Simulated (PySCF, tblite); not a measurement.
# F₄H₄O₅SiSnTi, a small molecule taken as a stand-in for a surface group (Sn site with back bonds [H], O[Si](F)(F)F, O[Ti](O)(O)O): infrared bands, NMR shifts, core binding energies and electronic excitations, part 2 of 2

tblite 0.8.0 and PySCF 2.14.0. Atoms count from 0, parts from 1. Earlier steps stand in the parts before.

## Step 6: Excited states and response: wB97X-D/def2-SVP

Job settings and geometry (Å):

```
{"job": {"kind": "uv", "xc": "wB97X-D", "basis": "def2-SVP", "nstates": 6, "ntriplets": 2, "ip": false}, "charge": 0, "multiplicity": 1}
Sn     0.221865    -1.124983     1.588508
O      1.441712    -1.075768    -0.001686
Si     1.715013    -0.620943    -1.494528
F      2.707718    -1.604601    -2.226606
F      2.366274     0.822179    -1.603745
F      0.383736    -0.592026    -2.364448
O     -0.308515     0.744346     1.987743
Ti    -1.165512     1.109212     0.513192
O     -1.374277    -0.604358     0.005306
O     -2.660653     1.863611     0.806563
O     -0.123794     1.809969    -0.612350
F     -0.711586    -2.775630     1.655780
H      1.283833    -1.458248     2.785066
H     -0.995901    -0.999432    -0.784743
H     -3.422213     2.436237     0.871248
H      0.642302     2.070434    -1.125300
```

With the program's defaults for keys left out, this is: TDDFT wB97X-D/def2-SVP, vertical, gas phase, core orbitals frozen in the response.

Standard output:

```text
coarse grid: 78880 points
cycle   1  E = -2129.2948311882  dE = -2.096e+01  |g| = 2.626e+00  |ddm| = 7.887e+00
cycle   2  E = -2126.4123381220  dE =  2.882e+00  |g| = 5.127e+00  |ddm| = 5.634e+00
cycle   3  E = -2130.3691408675  dE = -3.957e+00  |g| = 1.191e+00  |ddm| = 2.923e+00
cycle   4  E = -2130.6135942026  dE = -2.445e-01  |g| = 4.966e-01  |ddm| = 1.230e+00
cycle   5  E = -2130.6542456936  dE = -4.065e-02  |g| = 1.638e-01  |ddm| = 3.374e-01
cycle   6  E = -2130.6599093871  dE = -5.664e-03  |g| = 4.074e-02  |ddm| = 1.398e-01
cycle   7  E = -2130.6602679347  dE = -3.585e-04  |g| = 1.415e-02  |ddm| = 3.323e-02
cycle   8  E = -2130.6603245921  dE = -5.666e-05  |g| = 3.425e-03  |ddm| = 1.617e-02
cycle   9  E = -2130.6603307887  dE = -6.197e-06  |g| = 1.986e-03  |ddm| = 6.332e-03
final grid: 163168 points
cycle  10  E = -2130.6574713032  dE = -7.583e-06  |g| = 2.678e-03  |ddm| = 6.210e-03
cycle  11  E = -2130.6574703347  dE =  9.685e-07  |g| = 3.662e-03  |ddm| = 4.138e-03
cycle  12  E = -2130.6574727414  dE = -2.407e-06  |g| = 5.202e-04  |ddm| = 2.473e-03
cycle  13  E = -2130.6574727971  dE = -5.571e-08  |g| = 2.245e-04  |ddm| = 4.838e-04
cycle  14  E = -2130.6574728142  dE = -1.707e-08  |g| = 7.139e-05  |ddm| = 2.841e-04
cycle  15  E = -2130.6574728176  dE = -3.424e-09  |g| = 3.224e-05  |ddm| = 1.778e-04
cycle  16  E = -2130.6574728179  dE = -3.333e-10  |g| = 1.117e-05  |ddm| = 4.315e-05
converged SCF energy = -2130.6574728179

Static polarisability (au): isotropic 80.642, principal 63.730 83.902 94.294

Singlet excitations
state   eV       nm        f      main configurations
  1   5.8391    212.3   0.00515   H->L 0.44, H-1->L 0.39
  2   6.0404    205.3   0.00196   H-2->L 0.82
  3   6.3866    194.1   0.01252   H-3->L 0.29, H-1->L 0.26, H->L 0.18
  4   6.4517    192.2   0.00958   H-1->L+1 0.45, H->L+1 0.30
  5   6.5576    189.1   0.02480   H-3->L 0.31, H->L 0.17, H-1->L 0.11
  6   6.7494    183.7   0.01604   H-2->L+1 0.66

Triplet excitations (Tamm-Dancoff, eV): 5.6639 5.8350
```

Run time: 62 s. Hardware: 1 thread of AMD EPYC 9R45, shared host; peak memory 1.2 GiB.

Frontier orbitals and where they lie:

```
orbital      eV                        atoms
 HOMO−3  -11.81    O9 37 %, O8 21 %, O1 11 %
 HOMO−2  -11.51   O6 41 %, O9 21 %, O10 12 %
 HOMO−1  -11.38    O6 37 %, O9 18 %, H12 9 %
   HOMO  -11.13  O6 31 %, H12 18 %, Sn0 14 %
   LUMO   -0.19  Ti7 52 %, Sn0 27 %, H12 6 %
 LUMO+1    0.63            Ti7 75 %, O10 8 %
 LUMO+2    0.97    Ti7 62 %, Sn0 8 %, O6 7 %
```

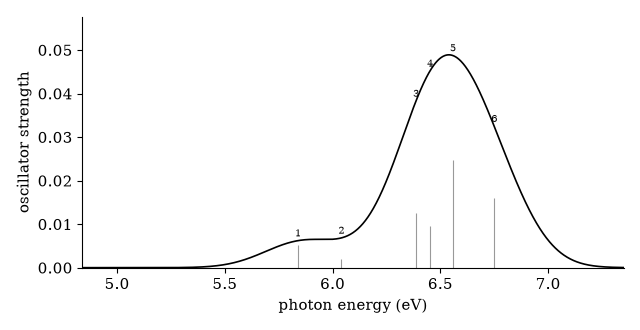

Absorption spectrum from the 6 singlet states computed; above the last one it falls off for lack of states. Lines are broadened to a width of 0.40 eV (Gaussian).

Ground-state properties from the same run:

```
           property  computed
  dipole moment (D)      3.90
polarisability (Å³)     11.95
 HOMO–LUMO gap (eV)     10.95
      −ε(HOMO) (eV)     11.13
```

## Step 7: Nuclear shieldings: mPW1PW91/def2-SVP+cc-pVDZ

Settings changed since step 6:

```diff
@@ -1,2 +1,2 @@
-{"job": {"kind": "uv", "xc": "wB97X-D", "basis": "def2-SVP", "nstates": 6, "ntriplets": 2, "ip": false}, "charge": 0, "multiplicity": 1}
+{"job": {"kind": "nmr", "xc": "mPW1PW91", "basis": {"default": "cc-pVDZ", "Sn": "def2-SVP"}, "pop": true}, "charge": 0, "multiplicity": 1}
 Sn     0.221865    -1.124983     1.588508
```

With the program's defaults for keys left out, this is: GIAO mPW1PW91/cc-pVDZ Sn:def2-SVP NMR shielding, scalar relativity only through core potentials, gas phase.

Standard output:

```text
coarse grid: 78880 points
cycle   1  E = -2128.2841584257  dE = -1.862e+01  |g| = 3.294e+00  |ddm| = 1.564e+01
cycle   2  E = -2016.5805567736  dE =  1.117e+02  |g| = 1.774e+01  |ddm| = 9.898e+01
cycle   3  E = -2130.0294291664  dE = -1.134e+02  |g| = 2.815e+00  |ddm| = 9.874e+01
cycle   4  E = -2131.3175965720  dE = -1.288e+00  |g| = 1.255e+00  |ddm| = 8.929e+00
cycle   5  E = -2131.5890713956  dE = -2.715e-01  |g| = 4.246e-01  |ddm| = 2.529e+00
cycle   6  E = -2131.6155835656  dE = -2.651e-02  |g| = 2.358e-01  |ddm| = 1.651e+00
cycle   7  E = -2131.6245059703  dE = -8.922e-03  |g| = 8.684e-02  |ddm| = 2.047e+00
cycle   8  E = -2131.6257744604  dE = -1.268e-03  |g| = 3.530e-02  |ddm| = 8.310e-01
cycle   9  E = -2131.6259986019  dE = -2.241e-04  |g| = 5.765e-03  |ddm| = 1.285e-01
cycle  10  E = -2131.6260033468  dE = -4.745e-06  |g| = 3.061e-03  |ddm| = 1.824e-02
final grid: 163168 points
cycle  11  E = -2131.6255742457  dE =  4.214e-06  |g| = 5.814e-03  |ddm| = 3.121e-02
cycle  12  E = -2131.6255528082  dE =  2.144e-05  |g| = 1.202e-02  |ddm| = 7.947e-02
cycle  13  E = -2131.6255801613  dE = -2.735e-05  |g| = 1.568e-03  |ddm| = 6.887e-02
cycle  14  E = -2131.6255806193  dE = -4.581e-07  |g| = 2.314e-04  |ddm| = 1.311e-02
cycle  15  E = -2131.6255806292  dE = -9.838e-09  |g| = 2.303e-05  |ddm| = 1.220e-03
cycle  16  E = -2131.6255806293  dE = -9.277e-11  |g| = 1.618e-05  |ddm| = 1.030e-04
converged SCF energy = -2131.6255806293

GIAO shielding tensors (ppm)
atom      isotropic    diamagn.    paramagn.     s11        s22        s33       span
  0 Sn         nan         nan         nan        nan        nan        nan        nan
  1 O      255.715     393.285    -137.570    209.734    242.958    314.452    104.718
  2 Si     509.024     885.477    -376.453    484.630    496.396    546.047     61.417
  3 F      346.032     463.859    -117.827    308.419    312.133    417.545    109.126
  4 F      346.682     468.137    -121.454    306.251    318.709    415.086    108.835
  5 F      343.573     469.744    -126.171    305.013    309.435    416.273    111.260
  6 O     -121.486     395.118    -516.604   -351.279   -213.598    200.420    551.699
  7 Ti      -6.757    1618.252   -1625.009   -169.010    -15.166    163.904    332.914
  8 O      154.360     387.209    -232.850     54.624    169.553    238.903    184.279
  9 O       97.907     389.753    -291.846    -48.815     41.666    300.870    349.685
 10 O       75.469     390.837    -315.368   -110.682     43.350    293.737    404.419
 11 F      306.076     467.938    -161.863    217.791    263.643    436.792    219.001
 12 H       26.309      27.560      -1.251     17.437     18.907     42.584     25.147
 13 H       27.158      34.063      -6.904     20.833     27.740     32.902     12.068
 14 H       28.128      31.494      -3.366     22.632     22.933     38.819     16.187
 15 H       27.581      33.590      -6.009     19.642     27.863     35.237     15.596
```

Wall time 52 s (1 thread of AMD EPYC 9R45, shared host); peak memory 1.4 GiB.

In short: σ O6 -121.5, O10 75.5, O9 97.9, O8 154.4, H12 26.31, H13 27.16 ppm.

## Step 8: Comparing the runs: NMR shifts

Isotropic shieldings (ppm) of some atoms, chosen among heavy atoms and hydrogens apart, with basis size and wall time:

```
                      run    H13    H15      O6   O10    O9    Si2  Ti7  functions  time
   PBE0/def2-SVP+pcSseg-1  26.43  27.25  -149.7  51.2  71.9  453.1  -24        268  60 s
mPW1PW91/def2-SVP+cc-pVDZ  27.16  27.58  -121.5  75.5  97.9  509.0   -7        233  52 s
```

## Step 9: Results

What follows sums up all 2 parts.

| quantity | value |
| --- | --- |
| strongest single infrared mode (GFN1-xTB) | 1022 cm⁻¹ |
| shieldings of H, O (PBE0/def2-SVP+pcSseg-1) | H12 26.1, H13 26.4, H15 27.3, H14 28.0, O6 -149.7, O10 51.2, O9 71.9, O8 138.8 ppm and more |
| O1s binding energies, SCAN/pcX-2 (standing for 2 of 5 atoms) | O1 538.24, O6 537.18 eV |
| lowest singlet (wB97X-D/def2-SVP) | 5.84 eV (212 nm), f = 0.005 |
| brightest single state of those computed | state 5, 6.56 eV, f = 0.025 |
| lowest triplet | 5.66 eV |
| range of the shielding of Si2 | 453.1 to 509.0 ppm |

What this shows: No mode is imaginary at GFN1-xTB; the softest lies at 42 cm⁻¹. At PBE0/def2-SVP+pcSseg-1: The widest tensor belongs to O6: span 586 ppm, with a paramagnetic part of -552 ppm. O1 (oxygen bonded to Si, Sn) binds its O1s electron 1.06 eV more tightly than O6 (oxygen bonded to Sn, Ti). Only 2 of the 5 O atoms are covered by sound results. The lowest singlet, at 5.84 eV, is HOMO→LUMO 0.44, HOMO−1→LUMO 0.39 and is weak; of the 6 states computed, the strongest absorption comes from state 5 at 6.56 eV. The lowest triplet lies 0.18 eV below the lowest singlet (triplets in Tamm-Dancoff, singlets in full TDDFT). Spin-orbit coupling, left out, mixes singlets and triplets in elements this heavy. The basis of wB97X-D/def2-SVP has no diffuse functions, so Rydberg states are missing and the high states are unreliable. Across the 2 runs the shielding of Si2 moves most, between 453.1 (PBE0/def2-SVP+pcSseg-1) and 509.0 ppm (mPW1PW91/def2-SVP+cc-pVDZ). Tight-binding geometries are rough for metal atoms; that holds for every run here that uses one unrelaxed. Spin-orbit coupling is left out, which matters for shieldings and couplings at and beside the heavy atoms. A capped cluster stands for the solid here, so long-range fields and strain are missing, and bands or shifts of the capping hydrogens have no counterpart in it.
